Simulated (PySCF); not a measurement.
**Er(MeCOO)3: forces at shaken geometries**

How stiff is Er(MeCOO)3? Its atoms are displaced at random by several amounts. The structure is generated, not taken from experiment.

Program: PySCF 2.14.0. Level of theory: PBE0, Er lcecp-1-SVP with ECP57, O def2-SVP, C def2-SVP, H def2-SVP; scalar-relativistic core potentials, no spin–orbit coupling. These are calculated values, not measurements.

3 further runs of the same task are left out: 2 for a known fault of the program, 1 set aside as unsound or not needed.

### Step 1. Where the work starts

22 atoms, charge 0, spin multiplicity 1.

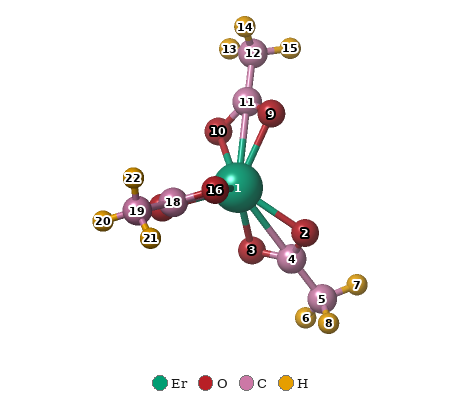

The geometry (erbium teal, oxygen red, carbon pink, hydrogen amber); atoms are numbered from 1 in the order of the file.

As a file:

```mol
C6H9ErO6
  3D, bonds by distance, orders not assigned

 22 27  0  0  0  0  0  0  0  0999 V2000
   -0.0000   -0.0000   -0.0001 Er  0  0
    2.0211    0.0000    1.0821 O   0  0
    2.0137    0.0000   -1.1066 O   0  0
    2.6589    0.0000   -0.0158 C   0  0
    4.1546    0.0000   -0.0095 C   0  0
    4.5519    0.0000   -1.0304 H   0  0
    4.5105    0.8834    0.5401 H   0  0
    4.5105   -0.8834    0.5401 H   0  0
   -1.0106    1.7503    1.0821 O   0  0
   -1.0069    1.7439   -1.1066 O   0  0
   -1.3294    2.3026   -0.0158 C   0  0
   -2.0773    3.5980   -0.0095 C   0  0
   -2.2760    3.9421   -1.0304 H   0  0
   -3.0204    3.4645    0.5401 H   0  0
   -1.4902    4.3479    0.5401 H   0  0
   -1.0105   -1.7503    1.0821 O   0  0
   -1.0068   -1.7439   -1.1066 O   0  0
   -1.3294   -2.3026   -0.0158 C   0  0
   -2.0773   -3.5980   -0.0095 C   0  0
   -2.2759   -3.9421   -1.0304 H   0  0
   -1.4902   -4.3479    0.5401 H   0  0
   -3.0203   -3.4645    0.5401 H   0  0
  1  2  8  0
  1  3  8  0
  1  4  8  0
  1  9  8  0
  1 10  8  0
  1 11  8  0
  1 16  8  0
  1 17  8  0
  1 18  8  0
  2  4  8  0
  3  4  8  0
  4  5  8  0
  5  6  8  0
  5  7  8  0
  5  8  8  0
  9 11  8  0
 10 11  8  0
 11 12  8  0
 12 13  8  0
 12 14  8  0
 12 15  8  0
 16 18  8  0
 17 18  8  0
 18 19  8  0
 19 20  8  0
 19 21  8  0
 19 22  8  0
M  END
```

Formal oxidation states: Er +3. Ligands: MeCOO is acetate. Each metal's 11 4f electrons lie in its core potential, so multiplicities, spins and levels count the valence alone. An earlier session relaxed this geometry at PBE0, Er lcecp-1-SVP with ECP57, O def2-SVP, C def2-SVP, H def2-SVP (singlet, point group C3v).

Its energy there is -722.733250 Eh.

### Step 2. Atoms moved at random, σ = 0.06 Å

Contents of run.py (the lines that set the calculation):

```python
mol = gto.M(atom='''
Er     0.02037    -0.07498    -0.01261
O      1.94442    -0.00324     1.16793
O      2.00912     0.03219    -1.06939
C      2.65376    -0.00761    -0.01401
C      4.19256     0.02608     0.01621
H      4.62250     0.06374    -1.09634
H      4.57325     0.93428     0.53711
H      4.44694    -0.86786     0.62504
O     -1.00885     1.67930     0.92511
O     -1.09363     1.70563    -0.99223
C     -1.27227     2.27098    -0.12779
C     -2.04351     3.58076     0.07634
H     -2.21050     4.04199    -0.98978
H     -3.10126     3.41366     0.54599
H     -1.51845     4.27809     0.51196
O     -0.99061    -1.70628     1.01165
O     -1.03811    -1.75470    -1.19975
C     -1.28069    -2.26058    -0.00254
C     -2.10010    -3.60900    -0.05137
H     -2.22380    -3.95597    -0.90911
H     -1.45465    -4.32438     0.51661
H     -3.12648    -3.46212     0.53070''',
    basis={'Er': 'lcecp-1-SVP', 'O': 'def2-SVP', 'C': 'def2-SVP', 'H': 'def2-SVP'},
    ecp={'Er': 'lcecp-1-SVP'},
    charge=0, spin=0)
mf = dft.RKS(mol, xc='PBE0')
mf.grids.atom_grid = (50, 194)  # f atoms: unpruned, at least (60, 302)
mf = mf.density_fit()  # fitting sets: Er AutoAux, O def2-universal-JKFIT, C def2-universal-JKFIT, H def2-universal-JKFIT
mf.conv_tol = 1e-08; mf.max_cycle = 55
mf.kernel(dm0)  # dm0: the density of the relaxed state
```

Launch:

```sh
$ OMP_NUM_THREADS=4 python run.py
```

The log of the run:

```text
init E= -722.630557987047
  HOMO = -0.305693774466093  LUMO = -0.0676020698512225  gap/eV = 6.47881
cycle= 1 E= -722.506264049403  delta_E= 0.124  |g|= 0.379  |ddm|= 0.991
  HOMO = -0.246346747000118  LUMO = -0.0170254833682814  gap/eV = 6.24015
cycle= 2 E= -722.440790118303  delta_E= 0.0655  |g|= 0.706  |ddm|= 0.877
  HOMO = -0.28003282025513  LUMO = -0.0232133165836851  gap/eV = 6.98841
cycle= 3 E= -722.535561905733  delta_E= -0.0948  |g|= 0.0736  |ddm|= 0.563
  HOMO = -0.280162355869777  LUMO = -0.0289313399094501  gap/eV = 6.83634
cycle= 4 E= -722.536429222819  delta_E= -0.000867  |g|= 0.0356  |ddm|= 0.0858
  HOMO = -0.279704428808149  LUMO = -0.0284343322473869  gap/eV = 6.83741
cycle= 5 E= -722.536661805954  delta_E= -0.000233  |g|= 0.0101  |ddm|= 0.0316
  HOMO = -0.280166163158974  LUMO = -0.0280511811486755  gap/eV = 6.86040
cycle= 6 E= -722.536678938956  delta_E= -1.71e-05  |g|= 0.00389  |ddm|= 0.0102
  HOMO = -0.280131132430114  LUMO = -0.0280405404303716  gap/eV = 6.85973
cycle= 7 E= -722.53668149739  delta_E= -2.56e-06  |g|= 0.0016  |ddm|= 0.00411
  HOMO = -0.28008851456649  LUMO = -0.0281072171103293  gap/eV = 6.85676
cycle= 8 E= -722.536681984741  delta_E= -4.87e-07  |g|= 0.000408  |ddm|= 0.00156
  HOMO = -0.280116128919911  LUMO = -0.0281161864988959  gap/eV = 6.85727
cycle= 9 E= -722.536682013183  delta_E= -2.84e-08  |g|= 0.000176  |ddm|= 0.00044
  HOMO = -0.280110976151459  LUMO = -0.0281136797623832  gap/eV = 6.85720
cycle= 10 E= -722.536682019201  delta_E= -6.02e-09  |g|= 2.6e-05  |ddm|= 0.000171
  HOMO = -0.280110709182544  LUMO = -0.0281121927777612  gap/eV = 6.85723
Extra cycle  E= -722.536682019125  delta_E= 7.57e-11  |g|= 3.64e-05  |ddm|= 6.19e-05
converged SCF energy = -722.536682019125
```

Run time: 27 s. Hardware: 4 threads of Arm Neoverse V2, shared host.

Read off: E = -722.536682 Eh (+5.349 eV from the relaxed state), HOMO -7.62 eV, LUMO -0.76 eV, Mulliken charge on Er1 +1.12 e, largest force component 26.792 eV/Å. 

| atom | Fx | Fy | Fz (eV/Å) |
| --- | --- | --- | --- |
| Er1 | -0.132 | 1.350 | 0.170 |
| O2 | 2.396 | -0.399 | -3.707 |
| O3 | 0.075 | -0.198 | -1.172 |
| C4 | -0.478 | 1.043 | 4.150 |
| C5 | -0.519 | 0.075 | -1.663 |
| H6 | -0.905 | -0.495 | 2.429 |
| H7 | -0.405 | -0.424 | -0.028 |
| H8 | 0.482 | 0.295 | -0.454 |
| O9 | 1.570 | -1.352 | 6.932 |
| O10 | 4.335 | -12.290 | -26.792 |
| C11 | -6.455 | 13.522 | 20.539 |
| C12 | -4.534 | -3.136 | -5.598 |
| H13 | -0.067 | -0.829 | 1.637 |
| H14 | 2.073 | 0.143 | -0.596 |
| H15 | 3.143 | 3.955 | 3.416 |
| O16 | 1.087 | 1.349 | 4.578 |
| O17 | 0.425 | -0.172 | 2.662 |
| C18 | -3.405 | -3.735 | -7.340 |
| C19 | 1.110 | 4.359 | 10.556 |
| H20 | -1.291 | -2.901 | -8.590 |
| H21 | -0.645 | 0.181 | -0.009 |
| H22 | 2.138 | -0.342 | -1.120 |

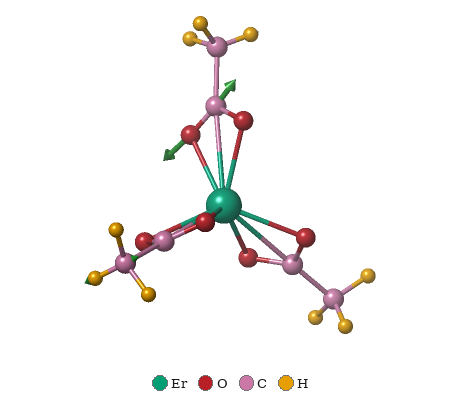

Forces as arrows, the longest for the largest force.

### Step 3. Atoms moved at random, σ = 0.03 Å

Contents of run.py (the lines that set the calculation):

```python
mol = gto.M(atom='''
Er     0.01077     0.03400     0.02004
O      2.03634    -0.01952     1.04278
O      2.02322    -0.01254    -1.09895
C      2.68336    -0.01072    -0.01306
C      4.13097    -0.02840    -0.06271
H      4.55355    -0.00876    -1.00808
H      4.51930     0.92383     0.55667
H      4.46872    -0.91433     0.54331
O     -1.02090     1.72973     1.09666
O     -1.03533     1.74111    -1.09261
C     -1.34111     2.30121    -0.03143
C     -2.10698     3.61680    -0.01940
H     -2.27623     3.99105    -0.99132
H     -3.00212     3.48281     0.50987
H     -1.51017     4.31428     0.55435
O     -0.97690    -1.72507     1.10496
O     -1.02213    -1.71899    -1.05770
C     -1.30653    -2.34498     0.02576
C     -2.08309    -3.61607    -0.04939
H     -2.29311    -3.98400    -1.06375
H     -1.47217    -4.33560     0.52888
H     -2.97944    -3.41583     0.50484''',
    basis={'Er': 'lcecp-1-SVP', 'O': 'def2-SVP', 'C': 'def2-SVP', 'H': 'def2-SVP'},
    ecp={'Er': 'lcecp-1-SVP'},
    charge=0, spin=0)
mf = dft.RKS(mol, xc='PBE0')
mf.grids.atom_grid = (50, 194)  # f atoms: unpruned, at least (60, 302)
mf = mf.density_fit()  # fitting sets: Er AutoAux, O def2-universal-JKFIT, C def2-universal-JKFIT, H def2-universal-JKFIT
mf.conv_tol = 1e-08; mf.max_cycle = 55
mf.kernel(dm0)  # dm0: the density of the relaxed state
```

Launch:

```sh
$ OMP_NUM_THREADS=4 python run.py
```

The log of the run:

```text
init E= -722.73637630553
  HOMO = -0.30389615647015  LUMO = -0.0220256887484676  gap/eV = 7.67009
cycle= 1 E= -722.705257676265  delta_E= 0.0311  |g|= 0.131  |ddm|= 0.36
  HOMO = -0.285125224702127  LUMO = -0.0137002453197737  gap/eV = 7.38585
cycle= 2 E= -722.697903629362  delta_E= 0.00735  |g|= 0.24  |ddm|= 0.307
  HOMO = -0.296060067721335  LUMO = -0.0157296820476312  gap/eV = 7.62818
cycle= 3 E= -722.708889479837  delta_E= -0.011  |g|= 0.026  |ddm|= 0.195
  HOMO = -0.29814004432447  LUMO = -0.0173367372268565  gap/eV = 7.64105
cycle= 4 E= -722.709015137585  delta_E= -0.000126  |g|= 0.00936  |ddm|= 0.0296
  HOMO = -0.297776353246602  LUMO = -0.0172534785709549  gap/eV = 7.63342
cycle= 5 E= -722.709031161112  delta_E= -1.6e-05  |g|= 0.00269  |ddm|= 0.00886
  HOMO = -0.297855007888348  LUMO = -0.0171235425621853  gap/eV = 7.63909
cycle= 6 E= -722.709032377075  delta_E= -1.22e-06  |g|= 0.00112  |ddm|= 0.00285
  HOMO = -0.297875608081944  LUMO = -0.0171502272540521  gap/eV = 7.63893
cycle= 7 E= -722.709032582569  delta_E= -2.05e-07  |g|= 0.000534  |ddm|= 0.00127
  HOMO = -0.297865941404558  LUMO = -0.0171614607044925  gap/eV = 7.63836
cycle= 8 E= -722.709032636828  delta_E= -5.43e-08  |g|= 0.000119  |ddm|= 0.0005
  HOMO = -0.297868524544056  LUMO = -0.0171605948597707  gap/eV = 7.63845
cycle= 9 E= -722.709032639699  delta_E= -2.87e-09  |g|= 3.05e-05  |ddm|= 0.000121
  HOMO = -0.297865763991474  LUMO = -0.0171600809618451  gap/eV = 7.63839
Extra cycle  E= -722.709032639262  delta_E= 4.37e-10  |g|= 5.79e-05  |ddm|= 7.26e-05
converged SCF energy = -722.709032639262
```

Wall time 25 s (4 threads of Arm Neoverse V2, shared host).

Result: E = -722.709033 Eh (+0.659 eV from the relaxed state), HOMO -8.11 eV, LUMO -0.47 eV, Mulliken charge on Er1 +1.17 e, largest force component 4.620 eV/Å. 

| atom | Fx | Fy | Fz (eV/Å) |
| --- | --- | --- | --- |
| Er1 | -0.101 | -0.683 | -0.090 |
| O2 | -0.442 | 0.076 | 2.416 |
| O3 | -0.125 | 0.144 | -0.587 |
| C4 | -0.945 | -0.093 | -2.228 |
| C5 | 1.569 | 1.412 | 4.620 |
| H6 | 0.768 | -0.070 | -2.287 |
| H7 | -0.734 | -1.992 | -1.270 |
| H8 | -0.028 | 0.616 | -0.510 |
| O9 | -0.368 | 0.938 | -1.223 |
| O10 | 0.361 | -0.376 | -1.369 |
| C11 | -0.605 | 0.381 | 2.233 |
| C12 | 2.190 | -1.235 | 0.477 |
| H13 | -0.245 | 0.426 | -1.477 |
| H14 | -1.734 | -0.281 | 0.948 |
| H15 | 0.298 | 0.493 | 0.307 |
| O16 | -0.465 | -1.507 | -0.170 |
| O17 | -0.043 | -0.681 | 0.147 |
| C18 | 0.420 | 2.617 | -1.061 |
| C19 | 1.415 | -0.144 | 0.634 |
| H20 | 0.190 | 0.317 | 0.118 |
| H21 | -0.425 | -0.204 | -0.123 |
| H22 | -0.950 | -0.154 | 0.494 |

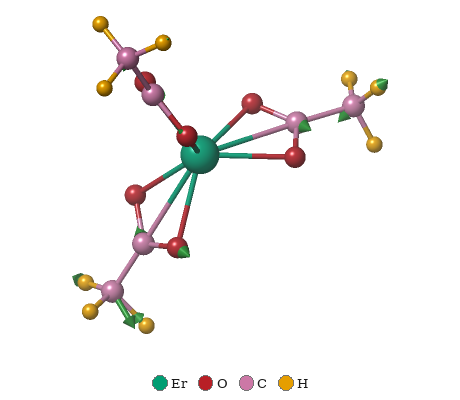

Forces as arrows, the longest for the largest force.

### Step 4. Atoms moved at random, σ = 0.1 Å

Contents of run.py (the lines that set the calculation):

```python
mol = gto.M(atom='''
Er     0.00376     0.08911     0.00368
O      2.05563     0.16087     1.26860
O      2.05037    -0.04440    -1.00859
C      2.63348     0.06109    -0.06026
C      4.12064     0.03693    -0.03690
H      4.33558     0.05579    -0.96783
H      4.53404     0.85747     0.56298
H      4.52745    -0.90971     0.48299
O     -0.90757     1.76336     0.96048
O     -1.06283     1.80176    -0.92790
C     -1.32772     2.24953    -0.14866
C     -2.09981     3.75534    -0.08637
H     -2.33238     3.91164    -1.00264
H     -2.93461     3.44091     0.45491
H     -1.56041     4.31614     0.62459
O     -0.97762    -1.70648     0.82117
O     -1.08336    -1.93502    -1.14558
C     -1.29172    -2.41695     0.01927
C     -2.00681    -3.59552     0.00786
H     -2.16789    -4.09990    -0.87056
H     -1.39321    -4.22058     0.38770
H     -3.11502    -3.57138     0.66081''',
    basis={'Er': 'lcecp-1-SVP', 'O': 'def2-SVP', 'C': 'def2-SVP', 'H': 'def2-SVP'},
    ecp={'Er': 'lcecp-1-SVP'},
    charge=0, spin=0)
mf = dft.RKS(mol, xc='PBE0')
mf.grids.atom_grid = (50, 194)  # f atoms: unpruned, at least (60, 302)
mf = mf.density_fit()  # fitting sets: Er AutoAux, O def2-universal-JKFIT, C def2-universal-JKFIT, H def2-universal-JKFIT
mf.conv_tol = 1e-08; mf.max_cycle = 55
mf.kernel(dm0)  # dm0: the density of the relaxed state
```

Launch:

```sh
$ OMP_NUM_THREADS=4 python run.py
```

The log of the run:

```text
init E= -722.755458169361
  HOMO = -0.311569015200214  LUMO = -0.0421703808242819  gap/eV = 7.33071
cycle= 1 E= -722.115288280229  delta_E= 0.64  |g|= 0.655  |ddm|= 1.69
  HOMO = -0.180411047870165  LUMO = -0.0202853435241664  gap/eV = 4.35724
cycle= 2 E= -721.801121387493  delta_E= 0.314  |g|= 1.42  |ddm|=  1.8
  HOMO = -0.248306879322694  LUMO = -0.00914484542795723  gap/eV = 6.50793
cycle= 3 E= -722.199249460799  delta_E= -0.398  |g|= 0.198  |ddm|= 1.27
  HOMO = -0.263911611900731  LUMO = -0.0151825490998527  gap/eV = 6.76826
cycle= 4 E= -722.205861544296  delta_E= -0.00661  |g|= 0.0798  |ddm|= 0.225
  HOMO = -0.260079336262596  LUMO = -0.01605271257619  gap/eV = 6.64030
cycle= 5 E= -722.206968823146  delta_E= -0.00111  |g|= 0.0255  |ddm|= 0.0781
  HOMO = -0.261631063622168  LUMO = -0.0154642337206248  gap/eV = 6.69854
cycle= 6 E= -722.207077556449  delta_E= -0.000109  |g|= 0.01  |ddm|= 0.0272
  HOMO = -0.261165691418082  LUMO = -0.0152319774103387  gap/eV = 6.69220
cycle= 7 E= -722.207095640001  delta_E= -1.81e-05  |g|= 0.00201  |ddm|= 0.00908
  HOMO = -0.261336668132969  LUMO = -0.0152610125527333  gap/eV = 6.69606
cycle= 8 E= -722.207096349427  delta_E= -7.09e-07  |g|= 0.000866  |ddm|= 0.00244
  HOMO = -0.261287581382472  LUMO = -0.015276643382305  gap/eV = 6.69430
cycle= 9 E= -722.207096492083  delta_E= -1.43e-07  |g|= 0.000247  |ddm|= 0.000888
  HOMO = -0.261295510207077  LUMO = -0.0152756655150184  gap/eV = 6.69454
cycle= 10 E= -722.207096504621  delta_E= -1.25e-08  |g|= 7.52e-05  |ddm|= 0.000288
  HOMO = -0.261293007381923  LUMO = -0.0152748790220049  gap/eV = 6.69449
cycle= 11 E= -722.207096505857  delta_E= -1.24e-09  |g|= 2.11e-05  |ddm|= 8.76e-05
  HOMO = -0.261292233165634  LUMO = -0.0152755901651322  gap/eV = 6.69445
Extra cycle  E= -722.20709650571  delta_E= 1.48e-10  |g|= 3.49e-05  |ddm|= 5.11e-05
converged SCF energy = -722.20709650571
```

Run time: 26 s. Hardware: 4 threads of Arm Neoverse V2, shared host.

Read off: E = -722.207097 Eh (+14.317 eV from the relaxed state), HOMO -7.11 eV, LUMO -0.42 eV, Mulliken charge on Er1 +1.12 e, largest force component 57.428 eV/Å. 

| atom | Fx | Fy | Fz (eV/Å) |
| --- | --- | --- | --- |
| Er1 | 0.957 | -2.331 | 1.438 |
| O2 | -0.070 | -0.350 | -5.910 |
| O3 | -7.211 | -0.868 | -10.944 |
| C4 | 6.287 | 1.011 | 16.341 |
| C5 | -1.013 | -1.341 | 7.337 |
| H6 | 2.663 | 0.215 | -7.046 |
| H7 | -0.104 | 0.157 | -0.215 |
| H8 | -0.808 | 1.161 | -0.841 |
| O9 | -0.225 | -0.069 | 5.315 |
| O10 | 15.740 | -28.680 | -57.428 |
| C11 | -16.913 | 32.495 | 51.078 |
| C12 | 2.841 | -5.912 | 5.599 |
| H13 | -1.334 | 2.386 | -6.645 |
| H14 | -2.237 | -0.273 | 1.006 |
| H15 | 1.097 | 1.535 | 0.185 |
| O16 | 3.961 | 7.757 | 15.336 |
| O17 | 0.924 | 0.376 | -2.751 |
| C18 | -3.012 | -2.175 | -13.917 |
| C19 | -8.502 | 0.587 | 2.625 |
| H20 | -0.813 | -0.208 | -3.181 |
| H21 | 4.275 | -5.416 | 4.274 |
| H22 | 3.497 | -0.058 | -1.655 |

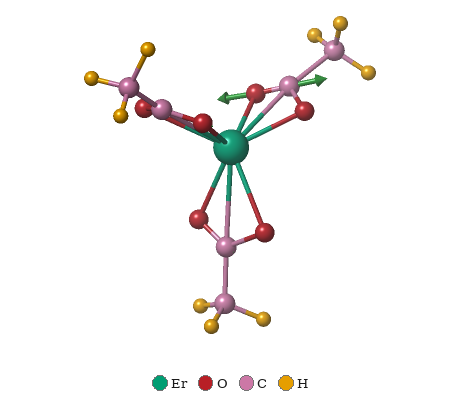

Forces as arrows, the longest for the largest force.

### Step 5. The displacements side by side

| σ (Å) | energy rise (eV) | harmonic estimate −½ F·u (eV) | largest force component (eV/Å) |
| --- | --- | --- | --- |
| 0.06 | 5.349 | 6.061 | 26.79 |
| 0.03 | 0.659 | 0.652 | 4.62 |
| 0.1 | 14.317 | 17.600 | 57.43 |

Every displacement raises the energy. For a harmonic well the rise equals −½ F·u; the two differ by at most 23 % here (a move with σ = 0.1 Å), from anharmonicity, the grid and the small forces left at the relaxed point. The largest moves cost over 1 eV, far outside the harmonic range, so agreement there can come from errors that cancel between squeezed and stretched bonds. These are double-zeta-type bases without diffuse functions. Spin–orbit coupling is left out. The core potential fixes the 4f count, so no charge can pass from the ligands into that shell.
